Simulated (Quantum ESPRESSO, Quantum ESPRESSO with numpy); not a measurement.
# Carriers in GeBr2 (invented, CdI2 type), part 6 of 6

Aim: where do the bands of GeBr2 (invented, CdI2 type) have their extrema, how heavy are electrons and holes, and what Seebeck coefficient follows?

Quantum ESPRESSO 7.5; DFT LDA, scalar-relativistic, plane waves, PseudoDojo norm-conserving pseudopotentials.

So far. Step 4 (Ground state): At this level the gap is 1.85 eV on the k-mesh of the self-consistent run, which can miss the band edges. Step 6 (Bands along a path): The path shows a direct gap of 1.85 eV (valence top at A, conduction bottom at A). The relaxed cell has a = 3.916, c = 6.113 Å (conventional setting).

## (9) Effective masses

Central differences along 13 directions give the curvature at each extremum. Two step lengths are used, which the caption names.

bands.in

```
&CONTROL
  verbosity = 'high'
  calculation = 'bands'
  prefix      = 'x'
  outdir      = './tmp'
  pseudo_dir  = './pseudo'
/
&SYSTEM
  nbnd = 23
  ibrav       = 0
  nat         = 3
  ntyp        = 2
  ecutwfc     = 78.0
  occupations = 'fixed'
/
&ELECTRONS
  diago_full_acc = .true.
  diago_thr_init = 1.0d-9
  conv_thr         = 1.0d-12
  mixing_beta      = 0.7
  electron_maxstep = 100
/
ATOMIC_SPECIES
 Ge     72.6300  Ge.upf
 Br     79.9040  Br.upf
CELL_PARAMETERS angstrom
     3.915731588    0.000000000    0.000000000
    -1.957865794    3.391123029    0.000000000
     0.000000000    0.000000000    6.112872137
ATOMIC_POSITIONS crystal
 Ge     0.000000000   0.000000000   0.000000000
 Br     0.333333333   0.666666667   0.261460147
 Br     0.666666667   0.333333333   0.738539853
K_POINTS crystal
 265
   0.000000000  0.000000000 -0.500000000 1
   0.024928322 -0.012464161 -0.500000000 1
   0.000000000  0.021588560 -0.500000000 1
   0.000000000  0.000000000 -0.461084247 1
   0.017626985  0.006451924 -0.500000000 1
   0.017626985 -0.024078910 -0.500000000 1
   0.017626985 -0.008813493 -0.472482407 1
   0.017626985 -0.008813493 -0.527517593 1
      [... 257 more points cut here ...]
```

Started as:

```console
OMP_NUM_THREADS=1 mpirun -n 4 pw.x -nk 4 -in bands.in > bands.out
```

Log:

```text
[banner, memory and clock lines left out]
Program PWSCF v.7.5

     Atomic positions and unit cell read from directory:
     ./tmp/x.save/

     Message from routine setup:
     using ibrav=0 with symmetry is DISCOURAGED, use correct ibrav instead

     G-vector sticks info

     bravais-lattice index     =            0
     lattice parameter (alat)  =       7.3997  a.u.
     unit-cell volume          =     547.7702 (a.u.)^3
     number of atoms/cell      =            3
     number of atomic types    =            2
     number of electrons       =        28.00
     number of Kohn-Sham states=           23
     kinetic-energy cutoff     =      78.0000  Ry
     charge density cutoff     =     312.0000  Ry
     Exchange-correlation= SLA  PW   NOGX NOGC
                           (   1   4   0   0   0   0   0)

     celldm(1)=   7.399660  celldm(2)=   0.000000  celldm(3)=   0.000000
     celldm(4)=   0.000000  celldm(5)=   0.000000  celldm(6)=   0.000000

     crystal axes: (cart. coord. in units of alat)
               a(1) = (   1.000000   0.000000   0.000000 )
               a(2) = (  -0.500000   0.866025   0.000000 )
               a(3) = (   0.000000   0.000000   1.561106 )

     reciprocal axes: (cart. coord. in units 2 pi/alat)
               b(1) = (  1.000000  0.577350 -0.000000 )
               b(2) = (  0.000000  1.154701  0.000000 )
               b(3) = (  0.000000 -0.000000  0.640571 )

     PseudoPot. # 1 for Ge read from file:
     ./pseudo/Ge.upf
     Pseudo is Norm-conserving + core correction, Zval = 14.0
     Using radial grid of 1524 points,  6 beta functions with:
                l(1) =   0
                l(2) =   0
                l(3) =   1
                l(4) =   1
                l(5) =   2
                l(6) =   2

     PseudoPot. # 2 for Br read from file:
     ./pseudo/Br.upf
     Pseudo is Norm-conserving + core correction, Zval =  7.0
     Using radial grid of 1084 points,  6 beta functions with:
                l(1) =   0
                l(2) =   0
                l(3) =   1
                l(4) =   1
                l(5) =   2
                l(6) =   2

     atomic species   valence    mass     pseudopotential
     Ge               14.00    72.63000     Ge( 1.00)
     Br                7.00    79.90400     Br( 1.00)

     12 Sym. Ops., with inversion, found

   Cartesian axes

     site n.     atom                  positions (alat units)
         1        Ge     tau(   1) = (   0.0000000   0.0000000   0.0000000  )
         2        Br     tau(   2) = (  -0.0000000   0.5773503   0.4081670  )
         3        Br     tau(   3) = (   0.5000000   0.2886751   1.1529390  )

   Crystallographic axes

     site n.     atom                  positions (cryst. coord.)
         1        Ge     tau(   1) = (  0.0000000  0.0000000  0.0000000  )
         2        Br     tau(   2) = (  0.3333333  0.6666667  0.2614601  )
         3        Br     tau(   3) = (  0.6666667  0.3333333  0.7385399  )

     number of k points=   265
                       cart. coord. in units 2pi/alat
        k(    1) = (   0.0000000   0.0000000  -0.3202857), wk =   0.0075472
        k(    2) = (   0.0249283   0.0000000  -0.3202857), wk =   0.0075472
        k(    3) = (   0.0000000   0.0249283  -0.3202857), wk =   0.0075472
        k(    4) = (   0.0000000   0.0000000  -0.2953574), wk =   0.0075472
        k(    5) = (   0.0176270   0.0176270  -0.3202857), wk =   0.0075472
        k(    6) = (   0.0176270  -0.0176270  -0.3202857), wk =   0.0075472
        [...]

                       cryst. coord.
        k(    1) = (   0.0000000   0.0000000  -0.5000000), wk =   0.0075472
        k(    2) = (   0.0249283  -0.0124642  -0.5000000), wk =   0.0075472
        k(    3) = (   0.0000000   0.0215886  -0.5000000), wk =   0.0075472
        k(    4) = (   0.0000000   0.0000000  -0.4610842), wk =   0.0075472
        k(    5) = (   0.0176270   0.0064519  -0.5000000), wk =   0.0075472
        k(    6) = (   0.0176270  -0.0240789  -0.5000000), wk =   0.0075472
        [...]

     Dense  grid:    50921 G-vectors     FFT dimensions: (  45,  45,  72)

     Dynamical RAM for                 wfc:       2.24 MB

     Dynamical RAM for     wfc (w. buffer):       2.24 MB

     Dynamical RAM for           str. fact:       1.55 MB

     Dynamical RAM for           local pot:       0.00 MB

     Dynamical RAM for          nlocal pot:       5.25 MB

     Dynamical RAM for                qrad:       2.84 MB

     Dynamical RAM for          rho,v,vnew:       5.67 MB

     Dynamical RAM for           G-vectors:       3.30 MB

     Dynamical RAM for          h,s,v(r/c):       0.10 MB

     Dynamical RAM for          <psi|beta>:       0.02 MB

     Dynamical RAM for                 psi:       4.47 MB

     Dynamical RAM for                hpsi:       4.47 MB

     Dynamical RAM for      wfcinit/wfcrot:       4.48 MB

     The potential is recalculated from file :
     ./tmp/x.save/charge-density

     Starting wfcs are   17 randomized atomic wfcs +    6 random wfcs

     Band Structure Calculation
     Davidson diagonalization with overlap

     Computing kpt #:     1  of    67 on this pool

     Computing kpt #:     2  of    67 on this pool

     Computing kpt #:     3  of    67 on this pool

     Computing kpt #:     4  of    67 on this pool

     Computing kpt #:     5  of    67 on this pool

     Computing kpt #:     6  of    67 on this pool

     Computing kpt #:     7  of    67 on this pool

     Computing kpt #:     8  of    67 on this pool

     Computing kpt #:     9  of    67 on this pool

     Computing kpt #:    10  of    67 on this pool

     Computing kpt #:    11  of    67 on this pool

     Computing kpt #:    12  of    67 on this pool

     Computing kpt #:    13  of    67 on this pool

     Computing kpt #:    14  of    67 on this pool

     Computing kpt #:    15  of    67 on this pool

     Computing kpt #:    16  of    67 on this pool

[...]
Computing kpt #:    60  of    67 on this pool

     Computing kpt #:    61  of    67 on this pool

     Computing kpt #:    62  of    67 on this pool

     Computing kpt #:    63  of    67 on this pool

     Computing kpt #:    64  of    67 on this pool

     Computing kpt #:    65  of    67 on this pool

     Computing kpt #:    66  of    67 on this pool

     Computing kpt #:    67  of    67 on this pool

     ethr =  1.00E-09,  avg # of iterations = 27.8

     End of band structure calculation

          k = 0.0000 0.0000-0.3203 (  6416 PWs)   bands (ev):

   -19.5625 -19.5625 -19.5598 -19.5573 -19.5573 -10.3558 -10.0099  -2.3409
     1.7438   2.8326   2.8326   3.1398   3.1398   4.7003   6.5534   7.8743
     7.8743  11.9337  13.0399  13.0399  13.7262  14.5563  15.2389

          k = 0.0249 0.0000-0.3203 (  6410 PWs)   bands (ev):

   -19.5625 -19.5624 -19.5598 -19.5573 -19.5573 -10.3534 -10.0083  -2.3436
     1.7452   2.8175   2.8254   3.1181   3.1383   4.6987   6.5791   7.8822
     7.8826  11.9445  12.9835  13.0515  13.7359  14.5632  15.2652

          k = 0.0000 0.0249-0.3203 (  6402 PWs)   bands (ev):

   -19.5625 -19.5624 -19.5598 -19.5573 -19.5573 -10.3534 -10.0083  -2.3436
     1.7452   2.8173   2.8256   3.1180   3.1384   4.6987   6.5791   7.8822
     7.8826  11.9445  12.9835  13.0515  13.7359  14.5632  15.2652

          k = 0.0000 0.0000-0.2954 (  6410 PWs)   bands (ev):

   -19.5625 -19.5625 -19.5598 -19.5573 -19.5573 -10.3620 -10.0027  -2.3472
     1.7572   2.8334   2.8334   3.1383   3.1383   4.6876   6.5597   7.8773
     7.8773  11.9398  13.0465  13.0465  13.6781  14.6018  15.2317

     [... levels at further points cut ...]
          k = 0.3621 0.5486-0.3491 (  6341 PWs)   bands (ev):

   -19.5648 -19.5633 -19.5576 -19.5567 -19.5557  -9.6289  -9.6117  -3.1278
     0.2528   0.3431   0.7997   3.0246   3.0755   4.6121   8.0437   8.0880
     9.0522  12.5783  13.1087  13.8255  14.3383  15.0488  15.1724

     XML data file, pseudopotentials, collected wavefunctions
```

Elapsed: 80 s, on 4 MPI ranks of Arm Neoverse V2, shared host; peak memory 0.08 GiB.

This step gave:

| Quantity | Value |
| --- | --- |
| gap | 1.853 eV |
| least direct gap at the extrema | 1.853 eV |

Principal masses from central differences at 0.008 and 0.03 1/Å; none where several bands meet, where no mass tensor could be fitted or where the gap at the point is too small for a parabola; 0.04 and 0.08 1/Å away from Γ, extrapolated to zero step, since the plane-wave count jumps with k. Band extrema:

| band | point | k1 | k2 | k3 | valleys in the zone | degeneracy | E - E_VBM (eV) | direct gap there (eV) | m1 (m_e) | m2 (m_e) | m3 (m_e) | DOS mass of one valley (m_e) | conductivity mass (m_e) | non-parabolicity (1/eV) |
| --- | --- | --- | --- | --- | --- | --- | --- | --- | --- | --- | --- | --- | --- | --- |
| conduction | A | 0 | 0 | -0.5 | 1 | 1 | 1.853 | 1.853 | 0.234 | 0.234 | 0.957 | 0.374 | 0.312 | - |
| conduction | (0,0.21,-0.16) | 0 | 0.2133 | -0.1554 | 6 | 1 | 2.453 | 2.505 | 0.228 | 0.487 | 1.16 | 0.504 | 0.41 | - |
| conduction | M | 0 | 0.5 | 0 | 3 | 1 | 2.701 | 3.356 | 0.225 | 0.577 | 52.9 | 1.9 | 0.484 | - |
| valence | A | 0 | 0 | -0.5 | 1 | 1 | 0 | 1.853 | 0.481 | 3.97 | 3.98 | 1.96 | 1.16 | - |
| valence | H | 0.3333 | 0.3333 | -0.5 | 2 | 1 | -0.0516 | 3.383 | 0.535 | 0.799 | 0.799 | 0.699 | 0.686 | - |

Cartesian directions of the cell. Directional masses, by row:

| band | point | branch from the edge | offset from the edge (eV) | m along 100 (m_e) | m along 010 (m_e) | m along 001 (m_e) | m along 110 (m_e) | m along 101 (m_e) | m along 011 (m_e) | m along 111 (m_e) |
| --- | --- | --- | --- | --- | --- | --- | --- | --- | --- | --- |
| conduction | A | 1 | 0 | 0.234 | 0.234 | 0.957 | 0.234 | 0.376 | 0.376 | 0.312 |
| conduction | (0,0.21,-0.16) | 1 | 0 | 0.228 | 0.914 | 0.548 | 0.364 | 0.322 | 1.01 | 0.471 |
| conduction | M | 1 | 0 | 0.225 | 7.33 | 0.619 | 0.437 | 0.33 | 2.26 | 0.563 |
| valence | A | 1 | 0 | 3.96 | 3.97 | 0.48 | 3.96 | 0.858 | 0.859 | 1.16 |
| valence | H | 1 | 0 | 0.799 | 0.799 | 0.534 | 0.799 | 0.641 | 0.641 | 0.686 |

The refined gap is 1.853 eV, within a few meV of the value on the ground-state mesh.

## (10) Transport from the interpolated bands

Boltzmann transport with one relaxation time: doping only moves the chemical potential, and τ drops out of the Seebeck and Hall coefficients.

This step: DFT LDA, scalar-relativistic, plane waves, PseudoDojo norm-conserving pseudopotentials (Quantum ESPRESSO with numpy post-processing).

This step gave:

```
hole density-of-states mass at 300 K     : 2.55 m_e, all valleys
electron density-of-states mass at 300 K : 0.392 m_e, all valleys; rough where light
gap used                                 : 1.853 eV
```

Rigid bands, constant relaxation time; rows that the mesh does not resolve are left out; y agrees with x. Transport, by row, the first 40 of 48 rows:

| T (K) | doping (cm^-3, + holes) | mu - E_VBM (eV) | S x (uV/K) | S z (uV/K) | sigma/tau x (1/(Ω m s)) | sigma/tau z (1/(Ω m s)) | kappa_e/tau x (W/(m K s)) | kappa_e/tau z (W/(m K s)) | S² sigma/tau x (W/(m K² s)) | S² sigma/tau z (W/(m K² s)) | R_H, B along z (cm³/C) | Lorenz number (1e-8 V²/K²) | conductivity mass (m_e) | minority/majority carriers | mean S with tau ~ 1/DOS (uV/K) |
| --- | --- | --- | --- | --- | --- | --- | --- | --- | --- | --- | --- | --- | --- | --- | --- |
| 300 | -1.00e21 | 2.414 | -20 | -55.8 | 5.98e19 | 5.00e18 | 4.51e14 | 5.12e13 | 2.40e10 | 1.56e10 | -0.00452 | 2.55 | 0.678 | 2.90e-42 | 13.9 |
| 300 | -3.00e20 | 2.169 | -38.9 | -14.3 | 2.42e19 | 3.20e18 | 1.76e14 | 2.15e13 | 3.67e10 | 6.52e8 | -0.0196 | 2.41 | 0.491 | 1.20e-37 | -4.2 |
| 300 | -1.00e20 | 2.027 | -62.5 | -50 | 9.55e18 | 1.74e18 | 6.64e13 | 1.14e13 | 3.73e10 | 4.36e9 | -0.0613 | 2.3 | 0.405 | 9.10e-35 | -27.6 |
| 300 | -3.00e19 | 1.931 | -116.5 | -107.4 | 3.14e18 | 6.50e17 | 2.01e13 | 3.91e12 | 4.26e10 | 7.50e9 | -0.207 | 2.12 | 0.366 | 1.20e-32 | -73.9 |
| 300 | -1.00e19 | 1.879 | -189.4 | -180.5 | 1.09e18 | 2.35e17 | 6.47e12 | 1.31e12 | 3.90e10 | 7.66e9 | -0.623 | 1.97 | 0.351 | 2.80e-31 | -141.6 |
| 300 | -3.00e18 | 1.839 | -283.9 | -274.9 | 3.31e17 | 7.31e16 | 1.90e12 | 3.92e11 | 2.67e10 | 5.52e9 | -2.08 | 1.9 | 0.345 | 4.40e-30 | -232.2 |
| 300 | -1.00e18 | 1.808 | -375.7 | -366.6 | 1.11e17 | 2.46e16 | 6.29e11 | 1.30e11 | 1.56e10 | 3.31e9 | -6.25 | 1.88 | 0.343 | 4.40e-29 | -322.4 |
| 300 | -1.00e17 | 1.747 | -572.8 | -563.6 | 1.11e16 | 2.48e15 | 6.27e10 | 1.30e10 | 3.64e9 | 7.86e8 | -62.5 | 1.87 | 0.343 | 4.60e-27 | -518.7 |
| 300 | 1.00e17 | 0.1791 | 902.3 | 836 | 2.11e15 | 3.44e15 | 1.34e10 | 2.10e10 | 1.72e9 | 2.40e9 | 58.8 | 2.08 | 1.1 | 4.60e-27 | 760.3 |
| 300 | 1.00e18 | 0.1195 | 703.9 | 637.7 | 2.11e16 | 3.44e16 | 1.34e11 | 2.10e11 | 1.04e10 | 1.40e10 | 5.88 | 2.08 | 1.1 | 4.60e-29 | 562.1 |
| 300 | 3.00e18 | 0.091 | 609.3 | 543.4 | 6.34e16 | 1.03e17 | 4.02e11 | 6.28e11 | 2.35e10 | 3.04e10 | 1.96 | 2.08 | 1.1 | 5.10e-30 | 468 |
| 300 | 1.00e19 | 0.0594 | 505.7 | 440.9 | 2.12e17 | 3.42e17 | 1.34e12 | 2.08e12 | 5.43e10 | 6.64e10 | 0.585 | 2.07 | 1.1 | 4.50e-31 | 366.2 |
| 300 | 3.00e19 | 0.0298 | 411.5 | 349.6 | 6.47e17 | 1.01e18 | 4.03e12 | 6.13e12 | 1.10e11 | 1.24e11 | 0.193 | 2.05 | 1.1 | 4.80e-32 | 276.9 |
| 300 | 1.00e20 | -0.0051 | 309 | 255.5 | 2.26e18 | 3.27e18 | 1.36e13 | 1.94e13 | 2.15e11 | 2.13e11 | 0.0562 | 2 | 1.09 | 3.70e-33 | 190.5 |
| 300 | 3.00e20 | -0.0424 | 217 | 178.1 | 7.28e18 | 9.20e18 | 4.26e13 | 5.28e13 | 3.43e11 | 2.92e11 | 0.0175 | 1.94 | 1.07 | 2.90e-34 | 132.3 |
| 300 | 1.00e21 | -0.0989 | 124.3 | 101.1 | 2.60e19 | 2.71e19 | 1.61e14 | 1.60e14 | 4.02e11 | 2.77e11 | 0.00436 | 2.03 | 1.07 | 9.90e-36 | 77.5 |
| 600 | -1.00e21 | 2.398 | -44.8 | -115.3 | 5.91e19 | 6.45e18 | 8.89e14 | 1.48e14 | 1.19e11 | 8.56e10 | -0.00441 | 2.57 | 0.678 | 3.10e-21 | 8.6 |
| 600 | -3.00e20 | 2.155 | -74.7 | -40.6 | 2.36e19 | 2.96e18 | 3.24e14 | 4.16e13 | 1.32e11 | 4.90e9 | -0.0195 | 2.29 | 0.506 | 1.10e-18 | -20.5 |
| 600 | -1.00e20 | 2.008 | -120.2 | -93.6 | 9.10e18 | 1.55e18 | 1.19e14 | 1.69e13 | 1.32e11 | 1.35e10 | -0.0612 | 2.16 | 0.428 | 5.80e-17 | -61.1 |
| 600 | -3.00e19 | 1.9 | -196.4 | -175.2 | 2.94e18 | 5.61e17 | 3.60e13 | 5.57e12 | 1.14e11 | 1.72e10 | -0.207 | 2 | 0.393 | 1.60e-15 | -135.5 |
| 600 | -1.00e19 | 1.827 | -281.2 | -261.6 | 1.01e18 | 1.99e17 | 1.19e13 | 1.90e12 | 7.97e10 | 1.36e10 | -0.623 | 1.93 | 0.382 | 1.90e-14 | -219 |
| 600 | -3.00e18 | 1.759 | -381.3 | -362.1 | 3.05e17 | 6.10e16 | 3.55e12 | 5.73e11 | 4.44e10 | 8.00e9 | -2.08 | 1.91 | 0.378 | 2.40e-13 | -318.3 |
| 600 | -1.00e18 | 1.701 | -474.8 | -455.9 | 1.02e17 | 2.05e16 | 1.18e12 | 1.91e11 | 2.30e10 | 4.25e9 | -6.24 | 1.9 | 0.377 | 2.20e-12 | -411.6 |
| 600 | -1.00e17 | 1.581 | -672.8 | -653.8 | 1.02e16 | 2.05e15 | 1.18e11 | 1.92e10 | 4.62e9 | 8.78e8 | -62.4 | 1.89 | 0.376 | 2.20e-10 | -609.4 |
| 600 | 1.00e17 | 0.4324 | 982.6 | 942.3 | 2.46e15 | 2.65e15 | 2.52e10 | 2.49e10 | 2.37e9 | 2.36e9 | 36.2 | 1.66 | 1.12 | 2.30e-10 | 894.8 |
| 600 | 1.00e18 | 0.3133 | 784.2 | 743.9 | 2.46e16 | 2.65e16 | 2.52e11 | 2.49e11 | 1.51e10 | 1.47e10 | 3.61 | 1.66 | 1.12 | 2.30e-12 | 696.5 |
| 600 | 3.00e18 | 0.2564 | 689.5 | 649.2 | 7.37e16 | 7.96e16 | 7.57e11 | 7.46e11 | 3.50e10 | 3.35e10 | 1.2 | 1.66 | 1.12 | 2.50e-13 | 601.9 |
| 600 | 1.00e19 | 0.194 | 585.8 | 545.7 | 2.46e17 | 2.65e17 | 2.53e12 | 2.49e12 | 8.44e10 | 7.89e10 | 0.361 | 1.66 | 1.12 | 2.20e-14 | 498.6 |
| 600 | 3.00e19 | 0.1366 | 491.2 | 451.5 | 7.38e17 | 7.92e17 | 7.59e12 | 7.43e12 | 1.78e11 | 1.61e11 | 0.12 | 1.66 | 1.12 | 2.50e-15 | 405.1 |
| 600 | 1.00e20 | 0.0724 | 387.8 | 349.4 | 2.47e18 | 2.61e18 | 2.54e13 | 2.45e13 | 3.72e11 | 3.19e11 | 0.0352 | 1.66 | 1.12 | 2.10e-16 | 305.4 |
| 600 | 3.00e20 | 0.0101 | 294.2 | 258.8 | 7.50e18 | 7.62e18 | 7.72e13 | 7.19e13 | 6.49e11 | 5.10e11 | 0.0111 | 1.67 | 1.12 | 2.10e-17 | 220.3 |
| 600 | 1.00e21 | -0.0699 | 194.9 | 165.5 | 2.53e19 | 2.34e19 | 2.65e14 | 2.28e14 | 9.62e11 | 6.41e11 | 0.00268 | 1.71 | 1.14 | 1.40e-18 | 138.1 |
| 900 | -1.00e21 | 2.376 | -69.7 | -155.9 | 5.74e19 | 7.93e18 | 1.26e15 | 2.63e14 | 2.79e11 | 1.93e11 | -0.00432 | 2.52 | 0.689 | 4.60e-14 | 0.8 |
| 900 | -3.00e20 | 2.133 | -109.2 | -94 | 2.25e19 | 2.84e18 | 4.51e14 | 8.41e13 | 2.68e11 | 2.51e10 | -0.0192 | 2.29 | 0.53 | 3.50e-12 | -39.2 |
| 900 | -1.00e20 | 1.975 | -168.7 | -139.8 | 8.52e18 | 1.33e18 | 1.62e14 | 2.61e13 | 2.43e11 | 2.60e10 | -0.0608 | 2.12 | 0.46 | 8.10e-11 | -95.6 |
| 900 | -3.00e19 | 1.848 | -254.7 | -226.4 | 2.72e18 | 4.67e17 | 4.96e13 | 7.73e12 | 1.76e11 | 2.40e10 | -0.206 | 2.01 | 0.43 | 1.40e-9 | -181.4 |
| 900 | -1.00e19 | 1.752 | -343.5 | -315.8 | 9.24e17 | 1.64e17 | 1.66e13 | 2.57e12 | 1.09e11 | 1.63e10 | -0.62 | 1.97 | 0.42 | 1.40e-8 | -270 |
| 900 | -3.00e18 | 1.655 | -445.1 | -417.6 | 2.79e17 | 5.00e16 | 4.98e12 | 7.71e11 | 5.53e10 | 8.72e9 | -2.07 | 1.96 | 0.417 | 1.70e-7 | -371.5 |
| 900 | -1.00e18 | 1.568 | -539.1 | -511.7 | 9.33e16 | 1.68e16 | 1.66e12 | 2.57e11 | 2.71e10 | 4.39e9 | -6.21 | 1.95 | 0.416 | 1.50e-6 | -465.5 |
| 900 | -1.00e17 | 1.389 | -737.1 | -709.4 | 9.34e15 | 1.68e15 | 1.68e11 | 2.76e10 | 5.08e9 | 8.45e8 | -62.1 | 1.99 | 0.415 | 1.60e-4 | -663.6 |

Mean of the diagonal. The Seebeck coefficient by p-type doping:

| p-type doping (cm^-3) | 300 K (μV/K) | 600 K (μV/K) | 900 K (μV/K) |
| --- | --- | --- | --- |
| 1.0e17 | 880 | 969 | 1010 |
| 1.0e18 | 682 | 771 | 813 |
| 3.0e18 | 587 | 676 | 718 |
| 1.0e19 | 484 | 572 | 615 |
| 3.0e19 | 391 | 478 | 520 |
| 1.0e20 | 291 | 375 | 416 |
| 3.0e20 | 204 | 282 | 323 |
| 1.0e21 | 117 | 185 | 221 |

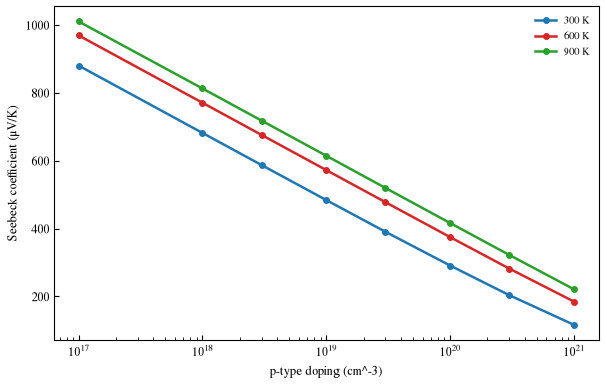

Seebeck coefficient, plotted against p-type doping.

The density of states has structure finer than the step of the table below, so its rows give means over 0.25 eV, whole bins alone (the curve runs from -1.5 to 3.34 eV). Peaks (eV: height): -0.640: 3.29, -0.240: 3.49, 3.260: 3.82.

Density of states against energy, zero at the valence-band maximum; means over each step:

| energy (eV) | density of states (states/eV/cell) |
| --- | --- |
| -1.25 | 0.222 |
| -1.00 | 0.562 |
| -0.75 | 1.58 |
| -0.50 | 2.62 |
| -0.25 | 2.73 |
| 0.00 | 0.440 |
| 0.25 | 0 |
| 0.50 | 0 |
| 0.75 | 0 |
| 1.00 | 0 |
| 1.25 | 0 |
| 1.50 | 0 |
| 1.75 | 0.00135 |
| 2.00 | 0.0685 |
| 2.25 | 0.205 |
| 2.50 | 0.530 |
| 2.75 | 1.19 |
| 3.00 | 1.88 |

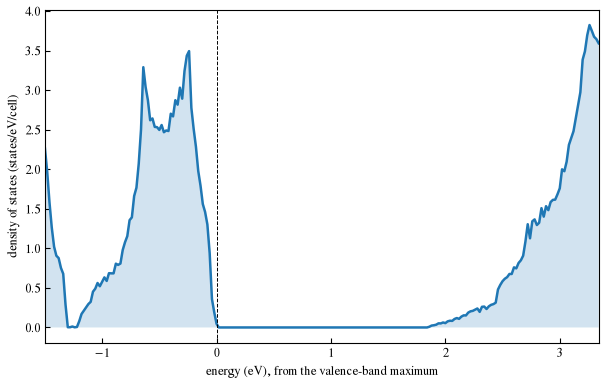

Density of states, plotted against energy.

Settings: bands on 18×18×8 points, 1515 star functions (5 a point), sums on 90×90×50; no shift of the gap.

The thermal density-of-states mass of electrons, 0.39 mₑ, agrees with 0.37 mₑ from the curvature and the valley count.

## (11) What came out

```
gap                                                      : 1.853 eV, direct
valence-band maximum                                     : A
conduction-band minimum                                  : A
electron masses (mₑ)                                     : 0.234, 0.234, 0.957
hole masses (mₑ)                                         : 0.481, 3.97, 3.98
Seebeck coefficient at 300 K, n-type 1e19 cm⁻³ (x, y, z) : -189, -189, -180 µV/K
Seebeck coefficient at 300 K, p-type 1e19 cm⁻³ (x, y, z) : 506, 506, 441 µV/K
```

GeBr2 (invented, CdI2 type) has a direct gap of 1.85 eV at this level, from A to A, with conductivity masses of 0.31 mₑ (from the curvature) for electrons and 1.2 mₑ for holes. The conduction valley is strongly anisotropic: its heaviest mass is 4.1 times its lightest. At 1e20 cm⁻³ and 300 K the power factor over τ is larger for holes, by a factor of 8.1; equal relaxation times are assumed, which favours heavy bands. Between 1e17 and 1e18 cm⁻³ the Seebeck coefficient of holes falls by 198 µV/K, the (k/e) ln 10 = 198 µV/K a decade of a non-degenerate gas. Semilocal functionals usually give gaps that are too small, and light masses that are too light along with them. Spin–orbit coupling is left out, which can shift and split bands of the heavier elements. The structure was built on a prototype and is not known to exist; its stability against other structures was not tested. If the crystal is layered, the relaxed spacing and all that follows from it lack the dispersion forces that bind the layers.

[Launcher and loader lines and one remark on files are left out of these logs.]

[Logs are printed without paths, hosts, clocks, repeated set-up lines and the standing remarks that a program may print on its own settings, such as how far it seeks lower states.]

[Hosts, paths, dates, database ids (printed as entryN), source tags and the programs' standing remarks are cut or masked in the printed files.]
